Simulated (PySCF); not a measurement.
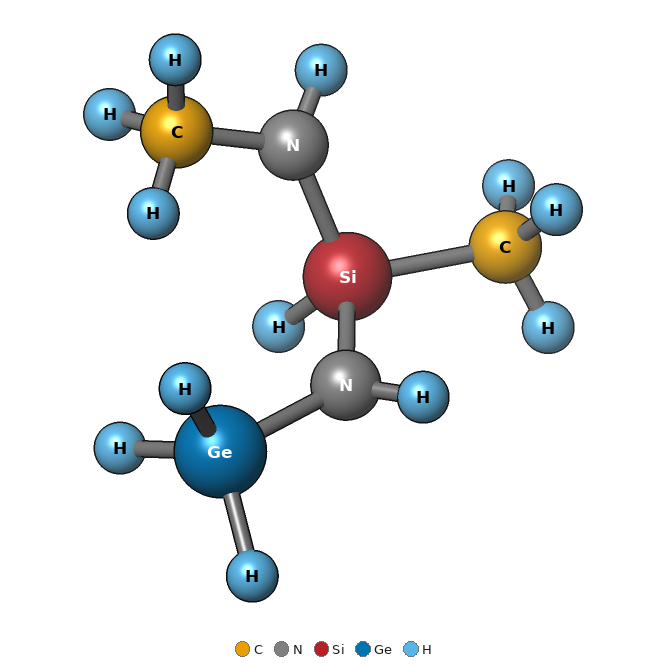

A ball-and-stick model of a molecule.

The geometry was computed by an optimisation with GFN2-xTB. No frequency run is at hand to confirm it as a minimum.

Description:

The molecule is C₂H₁₂GeN₂Si. SMILES: `CN[Si@@H](C)[NH][GeH3]`. Among its groups: Si–H bond, Si–N bond. This geometry has C1 symmetry. Coordination, clear cases only: 2 C tetrahedral; 1 Si tetrahedral; 1 Ge tetrahedral.

The parts below concern this one geometry. Atoms keep their numbers from picture to picture.

**Geometry**

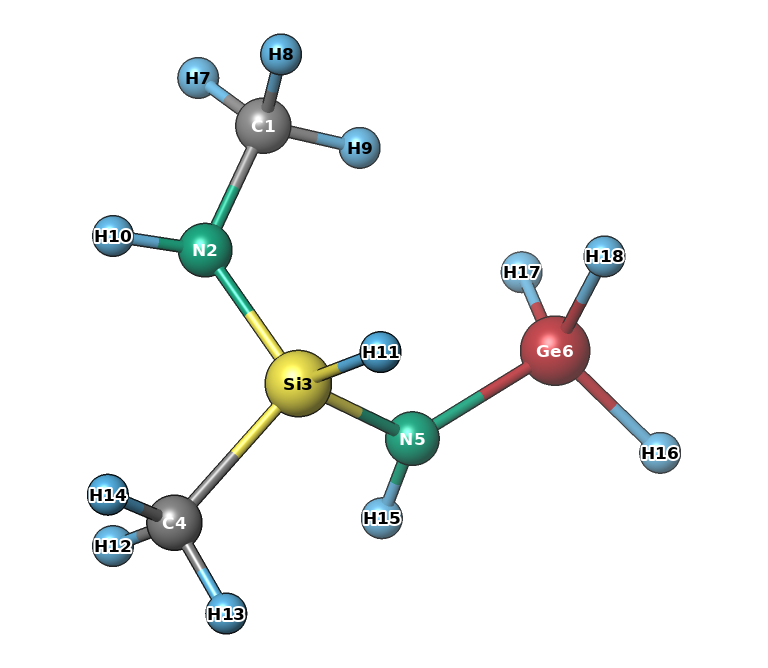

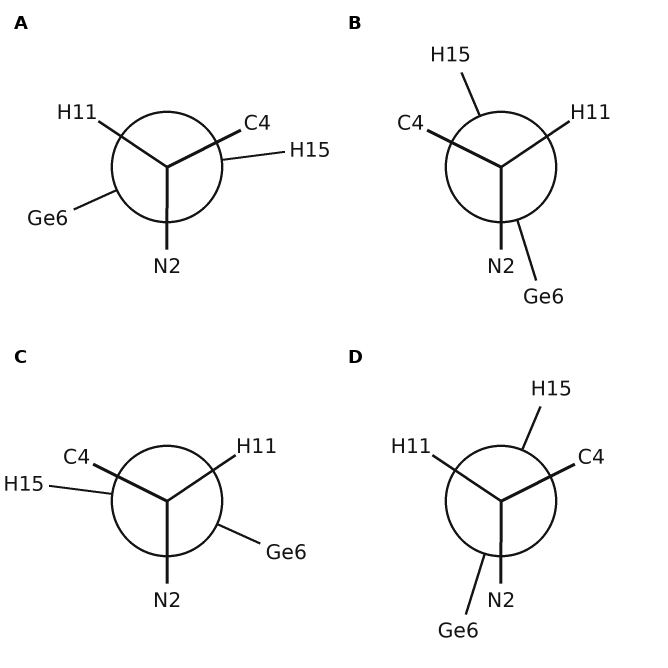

Atoms fade into the background with distance from the viewer. Bonds that would overlap in a projection are set slightly apart. No frequency run is at hand to confirm it as a minimum.

Which Newman projection shows the view along Si3–N5, with Si3 in front?

A. The torsion angle N2–Si3–N5–Ge6 is 65°, synclinal (gauche).

**Dipole moment**

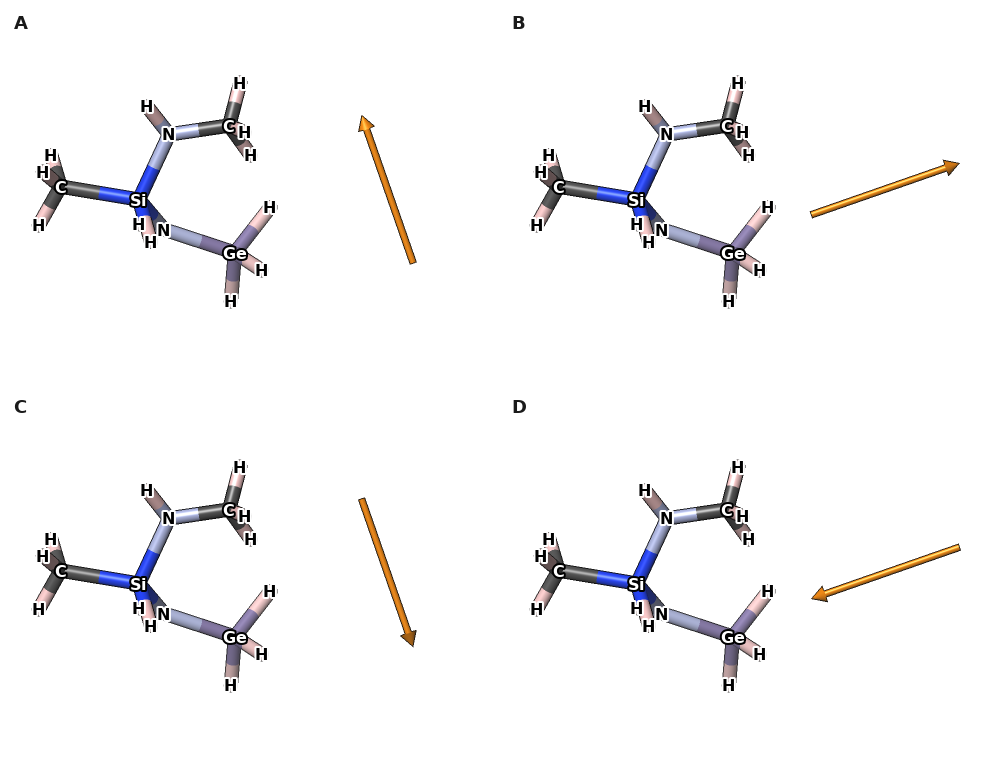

The same molecule four times, each with an arrow. No frequency run is at hand to confirm it as a minimum. Method: CAM-B3LYP/def2-SVPD, gas phase (PySCF 2.14.0).

Which arrow points along the dipole moment, from the negative to the positive end?

A. The dipole moment is 0.99 D.

**Polarisability**

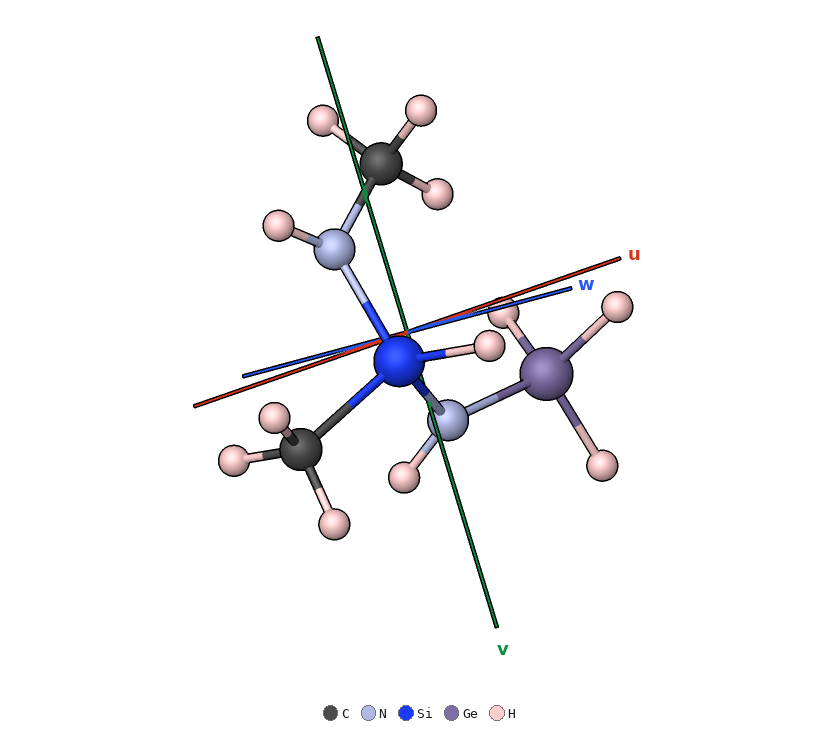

The lines u, v and w are the principal axes of the static dipole polarisability. No frequency run is at hand to confirm it as a minimum. Level of theory: CAM-B3LYP/def2-SVPD (PySCF 2.14.0).

Along which axis is the molecule most polarisable, and along which least?

Most along u, least along w.

Give the three principal values.

u 105.9, v 96.3, w 82.5 bohr³; mean 94.9, anisotropy 20.4 bohr³.

**Excitation**

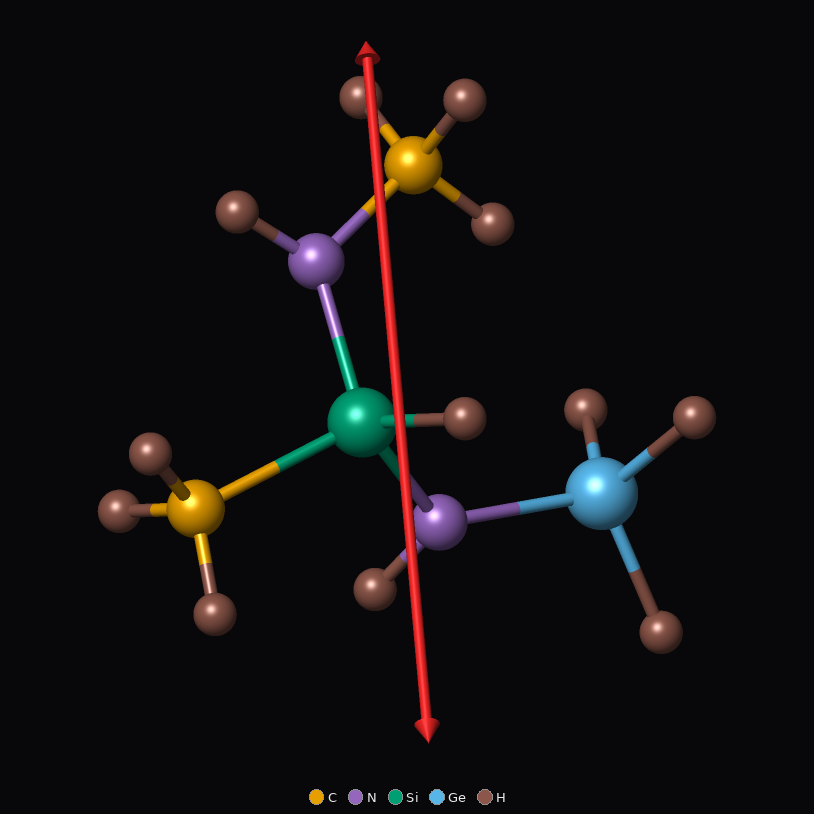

The double arrow shows the direction of the transition dipole to excited singlet state 4 (its length means nothing). No frequency run is at hand to confirm it as a minimum. Method: TDDFT CAM-B3LYP/def2-SVPD, vertical, gas phase, core orbitals frozen in the response (PySCF 2.14.0).

Give its energy, strength and character.

6.99 eV (177 nm), oscillator strength 0.028, of mixed character, with the largest part HOMO−1 → LUMO+1 (weight 0.42); transition dipole 1.03 D.

The geometry is semi-empirical. Around Ge, Si such bond lengths and angles can be off by a tenth of an ångström or more and by several degrees, and values that hang on the shape move with them.

Run time: the TDDFT CAM-B3LYP/def2-SVPD run behind this (18 atoms in its input) took 1.9 min on one thread of Arm Neoverse V1, with a peak memory of 1.1 GiB. The host was shared with other jobs, which can slow a run.
